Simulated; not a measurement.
**C2LiO (SMILES [Li][C]=C=O) (doublet): density, localisation and related maps**

The calculation's input:

```
crystal:
  periodic: [false, false, false]
  atoms:
    - symbol: C
      position_ang: [0.000000, 0.000000, -0.477055]
    - symbol: C
      position_ang: [0.000000, 0.000000, 0.813794]
    - symbol: Li
      position_ang: [0.000000, 0.000000, -2.338411]
    - symbol: O
      position_ang: [0.000000, 0.000000, 2.001673]
basis:
  gaussian: {orbitals: def2-TZVPD}
output: {forces: true, orbitals: {seedname: orbitals}}
magnetization: {spin_polarized: true, initial_magnetization: 1}
hamiltonian: {xc: pbe0}
```

Run with:

```sh
dft run input.yaml --threads 1 --pin off --max-ram 2610MiB --events-out events.jsonl --progress --plain --runs-dir runs
```

Geometry: B3LYP-D3(BJ)/6-311G**.

Theory: isolated molecule in a Gaussian basis; Kohn-Sham density functional theory, functional PBE0.

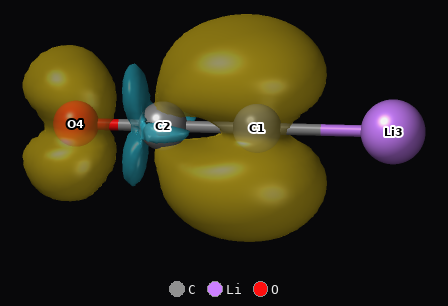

Figure 1. Isosurfaces of the spin density (α minus β) at +0.02 (yellow) and −0.02 e/Å³ (cyan), seen from one side.

> Where is the unpaired spin?

The unpaired spin (1 electron) lies mostly on C1 (about 0.6), O4 (about 0.2) and C2 (about 0.2), in electrons by Hirshfeld's partition.

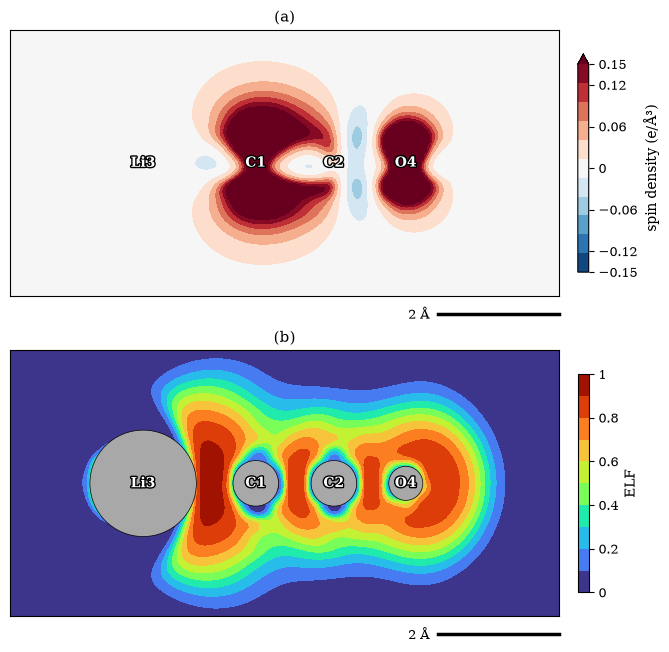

Figure 2. (a) spin density (α minus β); (b) electron localisation function on a plane that holds the molecular axis. Grey discs cover the atomic cores in the ELF map.

> What do the fields say about this system?

- Atoms in the plane: C, Li and O.
- C–O (1.19 Å): the ELF peaks at about 0.85 between the atoms: a multiple bond.
- C–C (1.29 Å): the ELF peaks at about 0.85 between the atoms; a short, multiple covalent bond.
- C–Li (1.86 Å): the ELF peaks at about 0.95 in the valence shell of C, 0.8 Å from its nucleus, and is about 0.90 at the midpoint.
- The ELF also peaks beside O4, away from the bonds: non-bonding electrons, paired or unpaired.

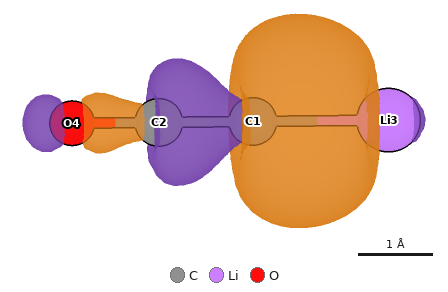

Figure 3. The HOMO−1 (β) at ±0.1 Å⁻³ᐟ² (orange and purple are the two phases), seen from one side.

> Describe this orbital and give its energy.

It lies mainly on C1 (about 75 %), Li3 (about 10 %) and C2 (about 10 %); it is of σ type. Its energy is −8.50 eV.

The run behind this (4 atoms in its input) needed 13 s on one thread of AMD EPYC (Zen 3). The host was shared with other jobs. The program was a development build.
